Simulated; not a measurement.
# The alpha-In2S3 ferroelectric layer monolayer between two gates

How does the alpha-In2S3 ferroelectric layer monolayer take up charge from its gate?

Calculated with an electronic-structure code; plane-wave DFT, PBE-D3(BJ), built-in PAW, in the first sound run; inputs show where later runs differ.

### 1. Set-up

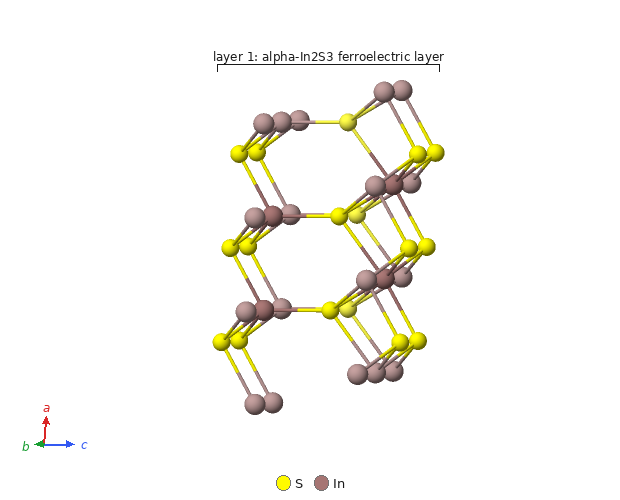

Start, viewed from the side, with the c axis across the page; sulfur yellow, indium brown. 2×1×1 cells are drawn. Some periodic images of atoms are drawn too.

The cell holds 5 atoms: 3 S and 2 In. Its edges and angles: a = 3.940 Å, b = 3.940 Å, c = 44.225 Å, α = 90.0°, β = 90.0°, γ = 120.0°. Vacuum lies along c.

### 2. Relaxing the slab

The starting cell is a guess, so the in-plane lattice and the atoms are relaxed first, with the slab cut off from its images along the normal.

The input, input.yaml:

```yaml
crystal:
  lattice:
    - [3.94, 0.0, 0.0]
    - [-1.97, 3.4121400909, 0.0]
    - [0.0, 0.0, 44.2250659216]
  atoms:
    - { symbol: S, position: [0.0, 0.0, 0.4250982923] }
    - { symbol: In, position: [0.3333333333, 0.6666666667, 0.4530998919] }
    - { symbol: S, position: [0.3333333333, 0.6666666667, 0.5089505718] }
    - { symbol: In, position: [0.6666666667, 0.3333333333, 0.5466371936] }
    - { symbol: S, position: [0.0, 0.0, 0.5749017077] }
  periodic: [true, true, false]
kpoints:
  mp_grid: { grid: [12, 12, 1] }
hamiltonian:
  xc: pbe
  dispersion: d3bj
scf:
  occupations: { method: fermi_dirac, width: 0.05 }
  convergence: { dr2_threshold: 1.0e-09 }
relax:
  f_tol: 0.004
  max_steps: 90
  cell: {}
output:
  write_potential: true
  write_density: true
  volumetric_format: npy
```

Command:

```
> dft run input.yaml --threads 4 --pin off --max-ram 16384MiB --backend cpu --events-out ev --progress --plain --runs-dir out
```

Numbers of over 12 decimals in the logs are rounded to 6 here.

The log of the run:

```text
Warning: relax.cell: scf.convergence.dr2_threshold = 1e-9 eV is looser than the 1.8090195166e-10 eV advised for a relaxation that steers and ends on the stress (1e-10 eV for each atom of the cell: 5, times the square of relax.cell.stress_2d_tol = 0.05 N/m over 16.6 Å (the atoms' height at the walk's start and 5 Å past either face), 3.008e-2 GPa, over a crystal's default 0.05). What an SCF threshold leaves in a stress goes as its square root, and in the free energy as the threshold itself, and one threshold admits the most on a small cell: [figures from the program's tests cut] Set scf.convergence.dr2_threshold to 1.8090195166e-10 eV or tighter. [rest of the remark cut]
Engine: dft, aarch64-unknown-linux-gnu
Pseudopotentials: kind: paw
Pseudopotential: S, paw, valence charge 6, recommended cutoff 420 eV (normal), S.paw
Pseudopotential: In, paw, valence charge 13, recommended cutoff 420 eV (normal), In.paw
Functional definition: PBE
  parameter kappa = 0.804
  parameter beta = 0.066725
  exchange = pbe_x(kappa = kappa, mu = beta*pi^2/3)
  correlation = pbe_c(beta = beta)
Crystal: 5 atoms, lattice volume = 594.554 Å³
Basis set: ecut = 420 eV, 11739 PW (Γ), exchange–correlation on 54×54×600 points (8 copies of the dense FFT grid, shifted against one another)
Bands: 27, of which v1, the nominal top of the filled ones, is band 22 counted from 1 (21 counted from 0)
Symmetry: 6 space group operations
Space group: P3m1 (ITA 156), of the structure as read, at distance tolerance 8.4e-5 Å
k-points: 19 of 144 (time reversal used)
Non-local potential: S, projectors of the file, l = 0: 2, l = 1: 2, l = 2: 2
Non-local potential: In, projectors of the file, l = 0: 2, l = 1: 2, l = 2: 2, l = 3: 2
PAW form: soft (Blöchl's): semilocal exchange-correlation on the pseudo side does not see the compensation charge
PAW one-centre angular grid: S, 110 points (default); XC on 64 Gauss nodes
PAW one-centre angular grid: In, 590 points (default); XC on 64 Gauss nodes
Initial density: superposition of atomic densities (neutral atoms: chi_scale 0, normalization atom), corrected by the library's trained network
Initial wavefunctions: pseudopotential atomic-orbital guess
Functional: x = pbe(κ = 0.804, μ = 0.219515), c = pbe(β = 0.066725)
SCF iter   1: F=—  HF=-13905.623365 eV  |F-HF|=—  |Δ(HF+E_count)|=         —  Δρ=6.07e-4  dr2=1.03e-2  ethr=1.77e-3  ⟨swp⟩=13.3  Hψ=3752  notcnv=0
preconditioner: auto → Resta (q_TF=auto, 1.768 Å⁻¹)  ε∞=1.6  [insulator: Δε(μ)=1.153 eV  Ē_g=12.793 eV  σ=0.050 eV  W_gap=1.00  n_scr=24 (ndim 8)  ℏωp=10.1 eV  f_vac=0.766  D(μ)=0.00/eV (n_scr^D=0)  ε∞_Penn≈1.6  vacuum switching on, ρ_ref=1.2e-2 e/Å³]
SCF iter   2: F=—  HF=-13905.626890 eV  |F-HF|=—  |Δ(HF+E_count)|=   3.52e-3  Δρ=7.08e-4  dr2=3.92e-2  ethr=2.35e-5  ⟨swp⟩=3.5  Hψ=1459  notcnv=0  defer=13
SCF iter   3: F=—  HF=-13905.623442 eV  |F-HF|=—  |Δ(HF+E_count)|=   3.45e-3  Δρ=2.35e-4  dr2=1.84e-3  ethr=2.35e-5  ⟨swp⟩=2.7  Hψ=684  notcnv=0  defer=13
SCF iter   4: F=—  HF=-13905.623630 eV  |F-HF|=—  |Δ(HF+E_count)|=   1.88e-4  Δρ=9.01e-5  dr2=1.29e-4  ethr=4.17e-6  ⟨swp⟩=2.2  Hψ=782  notcnv=0  defer=13
SCF iter   5: F=—  HF=-13905.623734 eV  |F-HF|=—  |Δ(HF+E_count)|=   1.04e-4  Δρ=4.95e-5  dr2=2.84e-5  ethr=2.94e-7  ⟨swp⟩=3.4  Hψ=1012  notcnv=0  defer=13
SCF iter   6: F=—  HF=-13905.623619 eV  |F-HF|=—  |Δ(HF+E_count)|=   1.15e-4  Δρ=2.08e-5  dr2=2.77e-6  ethr=6.45e-8  ⟨swp⟩=2.8  Hψ=875  notcnv=0  defer=13
SCF iter   7: F=—  HF=-13905.623601 eV  |F-HF|=—  |Δ(HF+E_count)|=   1.86e-5  Δρ=6.57e-6  dr2=2.81e-7  ethr=6.31e-9  ⟨swp⟩=3.1  Hψ=1057  notcnv=0  defer=13
SCF iter   8: F=—  HF=-13905.623601 eV  |F-HF|=—  |Δ(HF+E_count)|=   3.37e-7  Δρ=2.07e-6  dr2=4.06e-8  ethr=6.38e-10  ⟨swp⟩=3.0  Hψ=1035  notcnv=0  defer=13
SCF iter   9: F=—  HF=-13905.623601 eV  |F-HF|=—  |Δ(HF+E_count)|=   2.81e-8  Δρ=6.90e-7  dr2=2.84e-9  ethr=9.23e-11  ⟨swp⟩=2.9  Hψ=961  notcnv=0  defer=13
SCF iter  10: F=-13905.623601 eV  HF=-13905.623601 eV  |F-HF|=2.28e-9  |Δ(HF+E_count)|=   2.03e-8  Δρ=2.22e-7  dr2=4.46e-10  ethr=2.27e-12  ⟨swp⟩=11.4  Hψ=4336  notcnv=0
SCF 1 converged in 10 iterations: F = -13905.623601 eV  dr2 = 4.46e-10
  greatest PAW one-centre occupation: 0.985 electrons in one spin orbital (limit 2), on the In atom at site 3 (counted from 0), in its partial waves of l = 2
relax step   1: F+E_penalty+E_count = -13905.62360096 eV  Δ(F+E_penalty+E_count) = +0.000e0 eV  max|allowed force component| = 7.130e-1 eV/Å  Δτ_max = 0.0000 Å  P = -3.097 N/m  Ω = 594.554 Å³  fix = [c, alpha, beta]  reactions: c -0.000 N/m  (10 SCF iters, accepted)
Crystal: 5 atoms, lattice volume = 584.969 Å³
Basis set: ecut = 420 eV, 11595 PW (Γ), exchange–correlation on 54×54×600 points (8 copies of the dense FFT grid, shifted against one another)
Initial density: handed on by an earlier stage of this run
Initial wavefunctions: those handed on with the density
iter 1 solved again at ethr=2.77e-4 eV; its pass at ethr=3.10e-3 eV (dr2=1.22e-1 eV) is discarded
SCF iter   1: F=—  HF=-13905.743604 eV  |F-HF|=—  |Δ(HF+E_count)|=         —  Δρ=3.99e-3  dr2=1.23e-1  ethr=2.77e-4  ⟨swp⟩=2.3  Hψ=4464  notcnv=0
preconditioner: auto → Resta (q_TF=auto, 1.773 Å⁻¹)  ε∞=1.6  [insulator: Δε(μ)=1.264 eV  Ē_g=13.121 eV  σ=0.050 eV  W_gap=1.00  n_scr=24 (ndim 8)  ℏωp=10.2 eV  f_vac=0.775  D(μ)=0.00/eV (n_scr^D=0)  ε∞_Penn≈1.6  vacuum switching on, ρ_ref=1.2e-2 e/Å³]
SCF iter   2: F=—  HF=-13905.744379 eV  |F-HF|=—  |Δ(HF+E_count)|=   7.75e-4  Δρ=2.30e-3  dr2=2.36e-1  ethr=2.77e-4  ⟨swp⟩=6.0  Hψ=1475  notcnv=0  defer=8
SCF iter   3: F=—  HF=-13905.726432 eV  |F-HF|=—  |Δ(HF+E_count)|=   1.79e-2  Δρ=1.72e-3  dr2=5.56e-2  ethr=2.77e-4  ⟨swp⟩=5.2  Hψ=1113  notcnv=0  defer=12
SCF iter   4: F=—  HF=-13905.720863 eV  |F-HF|=—  |Δ(HF+E_count)|=   5.57e-3  Δρ=8.23e-4  dr2=8.75e-3  ethr=1.26e-4  ⟨swp⟩=2.9  Hψ=779  notcnv=0  defer=12
SCF iter   5: F=—  HF=-13905.720119 eV  |F-HF|=—  |Δ(HF+E_count)|=   7.43e-4  Δρ=1.89e-4  dr2=2.69e-4  ethr=1.99e-5  ⟨swp⟩=2.5  Hψ=739  notcnv=0  defer=12
SCF iter   6: F=—  HF=-13905.720199 eV  |F-HF|=—  |Δ(HF+E_count)|=   7.95e-5  Δρ=8.12e-5  dr2=3.24e-5  ethr=6.12e-7  ⟨swp⟩=3.1  Hψ=1054  notcnv=0  defer=12
SCF iter   7: F=—  HF=-13905.720126 eV  |F-HF|=—  |Δ(HF+E_count)|=   7.28e-5  Δρ=2.72e-5  dr2=5.60e-6  ethr=7.36e-8  ⟨swp⟩=3.2  Hψ=1073  notcnv=0  defer=12
SCF iter   8: F=—  HF=-13905.720130 eV  |F-HF|=—  |Δ(HF+E_count)|=   3.39e-6  Δρ=7.70e-6  dr2=1.01e-6  ethr=1.27e-8  ⟨swp⟩=3.3  Hψ=1056  notcnv=0  defer=12
[...]
SCF iter   2: F=—  HF=-13905.743685 eV  |F-HF|=—  |Δ(HF+E_count)|=   1.70e-3  Δρ=9.98e-4  dr2=5.21e-2  ethr=5.28e-5  ⟨swp⟩=4.5  Hψ=1006  notcnv=0  defer=1
SCF iter   3: F=—  HF=-13905.738467 eV  |F-HF|=—  |Δ(HF+E_count)|=   5.22e-3  Δρ=6.79e-4  dr2=4.36e-3  ethr=5.28e-5  ⟨swp⟩=3.3  Hψ=853  notcnv=0  defer=15
SCF iter   4: F=—  HF=-13905.738064 eV  |F-HF|=—  |Δ(HF+E_count)|=   4.03e-4  Δρ=2.09e-4  dr2=3.06e-4  ethr=9.91e-6  ⟨swp⟩=2.5  Hψ=842  notcnv=0  defer=15
SCF iter   5: F=—  HF=-13905.738047 eV  |F-HF|=—  |Δ(HF+E_count)|=   1.63e-5  Δρ=5.13e-5  dr2=1.14e-5  ethr=6.94e-7  ⟨swp⟩=2.7  Hψ=828  notcnv=0  defer=15
SCF iter   6: F=—  HF=-13905.737927 eV  |F-HF|=—  |Δ(HF+E_count)|=   1.20e-4  Δρ=1.81e-5  dr2=2.04e-6  ethr=2.58e-8  ⟨swp⟩=3.3  Hψ=1089  notcnv=0  defer=15
SCF iter   7: F=—  HF=-13905.737906 eV  |F-HF|=—  |Δ(HF+E_count)|=   2.13e-5  Δρ=8.98e-6  dr2=8.82e-7  ethr=4.63e-9  ⟨swp⟩=3.2  Hψ=1062  notcnv=0  defer=15
SCF iter   8: F=—  HF=-13905.737906 eV  |F-HF|=—  |Δ(HF+E_count)|=   6.05e-8  Δρ=3.58e-6  dr2=1.30e-7  ethr=2.00e-9  ⟨swp⟩=3.1  Hψ=919  notcnv=0  defer=15
SCF iter   9: F=—  HF=-13905.737906 eV  |F-HF|=—  |Δ(HF+E_count)|=  9.20e-10  Δρ=1.11e-6  dr2=6.43e-9  ethr=2.95e-10  ⟨swp⟩=3.4  Hψ=1040  notcnv=0  defer=15
SCF iter  10: F=-13905.737906 eV  HF=-13905.737906 eV  |F-HF|=5.86e-10  |Δ(HF+E_count)|=   4.37e-9  Δρ=3.23e-7  dr2=4.62e-10  ethr=2.27e-12  ⟨swp⟩=11.5  Hψ=4471  notcnv=0
SCF 3 converged in 10 iterations: F = -13905.737906 eV  dr2 = 4.62e-10
relax step   3: F+E_penalty+E_count = -13905.73790617 eV  Δ(F+E_penalty+E_count) = -1.780e-2 eV  max|allowed force component| = 1.277e-1 eV/Å  Δτ_max = 0.0665 Å  P = -0.284 N/m  Ω = 580.701 Å³  energy of the carried Pulay correction = +5.485e-4 eV  fix = [c, alpha, beta]  reactions: c -0.000 N/m  (10 SCF iters, accepted)
[...]
relax step   4: F+E_penalty+E_count = -13905.73933018 eV  Δ(F+E_penalty+E_count) = -1.424e-3 eV  max|allowed force component| = 4.643e-2 eV/Å  Δτ_max = 0.0081 Å  P = -0.129 N/m  Ω = 578.371 Å³  energy of the carried Pulay correction = +6.421e-4 eV  fix = [c, alpha, beta]  reactions: c -0.000 N/m  (8 SCF iters, accepted)
[...]
relax step   5: F+E_penalty+E_count = -13905.73962544 eV  Δ(F+E_penalty+E_count) = -2.953e-4 eV  max|allowed force component| = 3.381e-3 eV/Å  Δτ_max = 0.0031 Å  P = -0.011 N/m  Ω = 577.047 Å³  energy of the carried Pulay correction = +6.954e-4 eV  fix = [c, alpha, beta]  reactions: c -0.000 N/m  (8 SCF iters, accepted)
Initial wavefunctions: pseudopotential atomic-orbital guess (no wavefunctions were taken with the density)
iter 1 solved again at ethr=2.06e-7 eV; its pass at ethr=3.10e-3 eV (dr2=9.07e-5 eV) is discarded
SCF iter   1: F=—  HF=-13905.739025 eV  |F-HF|=—  |Δ(HF+E_count)|=         —  Δρ=2.03e-5  dr2=4.10e-7  ethr=2.06e-7  ⟨swp⟩=5.5  Hψ=6371  notcnv=0
preconditioner: auto → Resta (q_TF=auto, 1.777 Å⁻¹)  ε∞=1.6  [insulator: Δε(μ)=1.228 eV  Ē_g=13.052 eV  σ=0.050 eV  W_gap=1.00  n_scr=24 (ndim 8)  ℏωp=10.3 eV  f_vac=0.770  D(μ)=0.00/eV (n_scr^D=0)  ε∞_Penn≈1.6  vacuum switching on, ρ_ref=1.2e-2 e/Å³]
SCF iter   2: F=—  HF=-13905.738887 eV  |F-HF|=—  |Δ(HF+E_count)|=   1.38e-4  Δρ=9.39e-6  dr2=8.43e-8  ethr=9.32e-10  ⟨swp⟩=3.4  Hψ=1402  notcnv=0
SCF iter   3: F=—  HF=-13905.738887 eV  |F-HF|=—  |Δ(HF+E_count)|=   1.22e-7  Δρ=1.81e-6  dr2=4.62e-9  ethr=1.92e-10  ⟨swp⟩=2.7  Hψ=1059  notcnv=0
SCF iter   4: F=—  HF=-13905.738887 eV  |F-HF|=—  |Δ(HF+E_count)|=   5.30e-9  Δρ=3.30e-7  dr2=1.06e-9  ethr=2.27e-12  ⟨swp⟩=18.6  Hψ=5169  notcnv=0
SCF iter   5: F=-13905.738887 eV  HF=-13905.738887 eV  |F-HF|=6.04e-10  |Δ(HF+E_count)|=  7.82e-11  Δρ=1.21e-7  dr2=6.53e-10  ethr=2.27e-12  ⟨swp⟩=9.2  Hψ=3354  notcnv=0
SCF 6 converged in 5 iterations: F = -13905.738887 eV  dr2 = 6.53e-10
relax step   6: F+E_penalty+E_count = -13905.73888726 eV  Δ(F+E_penalty+E_count) = +7.382e-4 eV  max|allowed force component| = 3.370e-3 eV/Å  Δτ_max = 0.0000 Å  P = -0.009 N/m  Ω = 577.047 Å³  fix = [c, alpha, beta]  reactions: c -0.000 N/m  stress off target by 9.29e-3 N/m on what of the cell is left free  SCF on the basis re-selected at this cell (its energy is not comparable with the rows above)  (5 SCF iters)
basis re-selected at this cell: Δ(F+E_penalty+E_count) = +7.382e-4 eV, ΔP = +0.002 N/m vs the last step (what re-selecting the basis moved, of the pressure what is left beyond the Pulay correction that the steps carried, after the strain that the cell walked since its last selection, with what the two solves' SCF thresholds leave and, on support functions, any second-order correction that the steps lacked; it is no m [...]
WARN: The output density's exchange-correlation potential varies sharply where the density is thin. Do not read a vacuum level from v_tot or v_xc, or from such a field of the output density. On a cell that repeats whose density bears no net charge and no dipole along the vacuum's axis use v_es (v_loc + v_h of the components); under efield.dipole_correction with no amplitude use v_es + v_field, which holds any externa [...]
SCF converged after 5 iterations
Free energy (F): -13905.738887 eV
Harris-Foulkes:  -13905.738887 eV  (|F-HF|=6.04e-10)
Internal energy: -13905.738887 eV  (E = F + TS)
E sigma→0 (E₀):  -13905.738887 eV
Entropy (-TS):   -0.000000 eV (-0.000 meV/atom)
Fermi energy:    -5.614852 eV
--- Per-component energies (eV) ---
  E_band       = -669.182548
  E_kinetic    = 805.654214
  E_local      = -115316.929757  (includes V_loc(G=0)·N_el)
  E_nonlocal   = 823.256347
  E_hartree    = 57052.906758
  E_xc         = -719.467394
  E_vxc        = -457.896535  (∫ρ·V_xc dr)
  E_paw        = -10115.746801  (= ΣΔE_a)
  E_vpaw       = -629.082429  (= ΣTr[D̂ρ^β])
  E_aug_tail   = 0.000057  (compensation charges beyond the density's cutoff)
  E_ewald      = 53565.764772
  E_disp       = -1.177085  (pairwise vdW)
  E_smearing   = -0.000000  (= −TS)
  E_closure    = -0.000000  (closes the sum)
  Σ components = -13905.738887   (vs F -13905.738887, Δ=0.00e0)
--- Forces (eV/Å), atoms counted from 1 ---
  atom   1  S      0.00000000     0.00000000    -0.00026555
  atom   2  In     0.00000000    -0.00000000    -0.00114911
  atom   3  S      0.00000000     0.00000000     0.00337144
  atom   4  In     0.00000000     0.00000000    -0.00225386
  atom   5  S      0.00000000    -0.00000000     0.00030220
  max |Σ_I F_I| component: 5.12e-6 eV/Å
--- 2D stress c σ (N/m, compression-positive) ---
       -0.009286      -0.000000      -0.000000
       -0.000000      -0.009286      -0.000000
       -0.000000      -0.000000      -0.000000
  P = ½ c Tr σ = -0.0093 N/m
--- Band table (eV; the first three rows and the last of 19) ---
  k-point 0: bands = [... 18 lower, -6.7270, -6.7270, -6.3420, -6.3420, -5.0721, -3.5209, -2.0313, -1.1488, ... 1 higher]
  k-point 1: bands = [... 18 lower, -6.9266, -6.8650, -6.5661, -6.3115, -4.7672, -3.2402, -1.7536, -1.3521, ... 1 higher]
  k-point 2: bands = [... 18 lower, -7.2612, -7.1564, -6.8140, -6.3006, -4.2441, -2.8989, -1.9751, -1.1379, ... 1 higher]
  k-point 18: bands = [... 18 lower, -8.4584, -8.3789, -7.6954, -6.5143, -3.4256, -3.2289, -1.8431, -0.9831, ... 1 higher]
  the weakly bound empty levels are not read free of the cell's end (no_gap_told)
--- Relaxed structure (5 steps of the walk, 5 accepted, 1 SCFs on fresh bases) ---
  F+E_penalty+E_count = -13905.73888726 eV   max|allowed force component| = 3.370e-3 eV/Å   (the final SCF, on the basis selected at the relaxed cell)
  cell:  # Å, volume = 577.0474 Å³
    - [3.881559, 0.0, 0]
    - [-1.940779, 3.361529, 0]
    - [0, 0, 44.2250659216]
  atoms:
    - { symbol: S, position: [-1.1079364294783268e-17, -3.330669073907781e-17, 0.428086] }
    - { symbol: In, position: [0.333333, 0.666667, 0.454351] }
    - { symbol: S, position: [0.333333, 0.666667, 0.508501] }
    - { symbol: In, position: [0.666667, 0.333333, 0.545097] }
    - { symbol: S, position: [-1.7606082957852448e-17, -3.330669073907781e-17, 0.572652] }
```

Wall time 57 s (4 threads of Arm Neoverse V1, shared host); peak memory 0.91 GiB.

The steps of the relaxation:

```tsv
step	energy less that of the first step (eV)	largest force component (eV/Å)	volume (Å³)
1	0.0000	0.7130	594.55
2	-0.0965	0.3586	584.97
3	-0.1143	0.1277	580.70
4	-0.1157	0.0464	578.37
5	-0.1160	0.0034	577.05
6*	-0.1153	0.0034	577.05
```

Relaxation steps marked * repeat the geometry before them on a plane-wave basis chosen anew for their cell, so energy and pressure can jump there.

The run keeps the 6 symmetry operations that it works with, so distortions that break them were not tested.

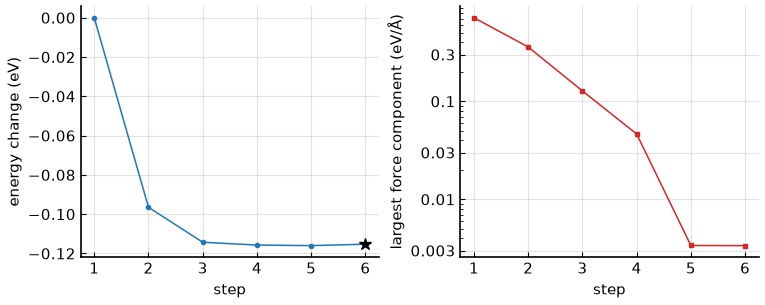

Energy and largest force along the relaxation. Stars mark steps on a basis chosen anew.

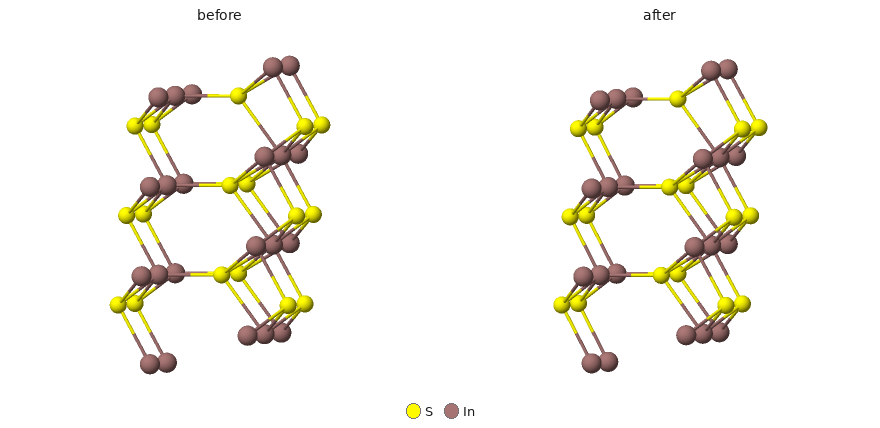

The structure before and after the relaxation, drawn at the same scale.

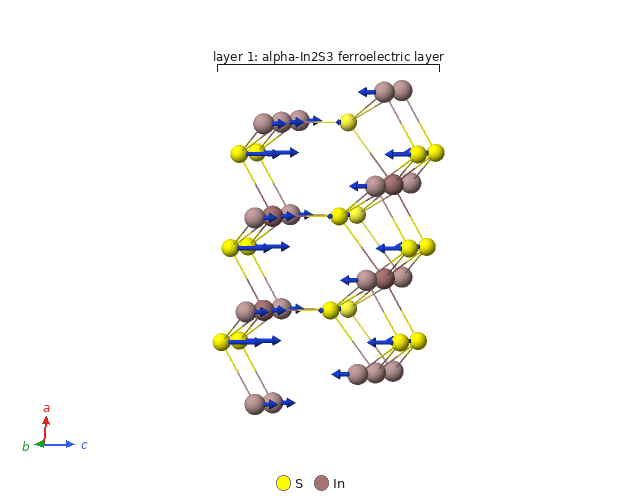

Displacements in the relaxation, exaggerated, measured against the changing cell; the longest in the cell stands for 0.13 Å. 2×1×1 cells are drawn. Some periodic images of atoms are drawn too.

```tsv
cell as run	before	after	change
a (Å)	3.940	3.882	-1.5 %
b (Å)	3.940	3.882	-1.5 %
```

The atoms that moved most (Å, along periodic axes as changes of fractional coordinates times the final cell, across vacuum about the mean position):

```tsv
atom	dx	dy	dz	length
S1	0.000	0.000	0.132	0.132
S5	0.000	0.000	-0.099	0.099
In4	0.000	0.000	-0.068	0.068
In2	0.000	0.000	0.055	0.055
S3	0.000	0.000	-0.020	0.020
```

The relaxed structure:

```cif
data_structure
_symmetry_space_group_name_H-M 'P 1'
_symmetry_Int_Tables_number 1
_cell_length_a 3.8816
_cell_length_b 3.8816
_cell_length_c 44.2251
_cell_angle_alpha 90.000
_cell_angle_beta 90.000
_cell_angle_gamma 120.000
_cell_volume 577.05
loop_
_atom_site_label
_atom_site_type_symbol
_atom_site_fract_x
_atom_site_fract_y
_atom_site_fract_z
_atom_site_occupancy
S1 S 0.00000 0.00000 0.42809 1
In2 In 0.33333 0.66667 0.45435 1
S3 S 0.33333 0.66667 0.50850 1
In4 In 0.66667 0.33333 0.54510 1
S5 S 0.00000 0.00000 0.57265 1
```

The lattice constant a goes from 3.940 to 3.882 Å.

(Part 1 of 4 ends here.)

[Logs are printed without paths, hosts, clocks, repeated set-up lines and the standing remarks that a program may print on its own settings, such as how far it seeks lower states.]

[Hosts, paths, dates, database ids (printed as entryN), source tags and the programs' standing remarks are cut or masked in the printed files.]

[Maps of the electrostatic potential energy from the program leave out the sawtooth potential of an applied field or a dipole correction, so their vacuum need not be flat; planar profiles and work functions include it.]
